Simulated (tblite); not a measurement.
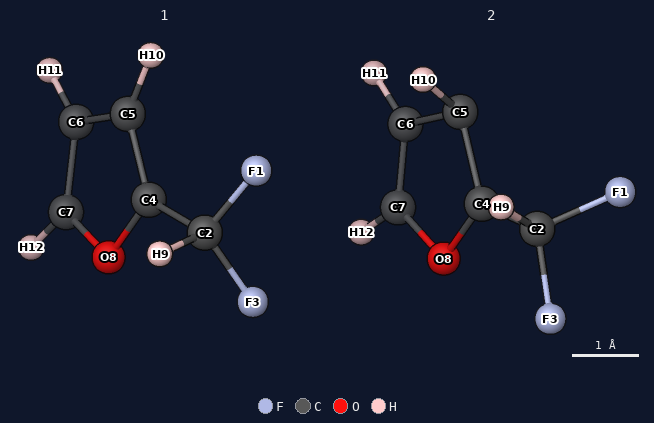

Two geometries of C5H4F2O (charge +1, multiplicity 2), drawn at one scale. One is the start of a relaxation, the other its converged end. Style: ball-and-stick. Shown from a free direction.

Theory: tblite, GFN2-xTB geometry optimisation, gas phase. 

Q: Which of the two is the end point?

A: Structure 1 is the relaxed one. H10 moves most after the best rigid fit: 1.00 Å. Largest moves by element: H 1.00 Å, F 0.84 Å, O 0.19 Å, C 0.17 Å. Some distances before and after: C5–C6 1.484 → 1.386 Å, C6–C7 1.320 → 1.409 Å, C4–C5 1.485 → 1.406 Å, C7–O8 1.384 → 1.319 Å. Bond angles that change, for instance: C6–C5–H10 111.8° → 128.4°, C4–C5–H10 111.4° → 126.1°, C2–C4–O8 128.1° → 119.4°. Among other motions, torsion angles change about C2–C4 by about 40°. The energy falls by 42.4 kcal/mol in 76 geometry steps. The run took 0.5 s on 1 thread of Intel(R) Xeon(R) Processor @ 2.70GHz, with other jobs on the host.
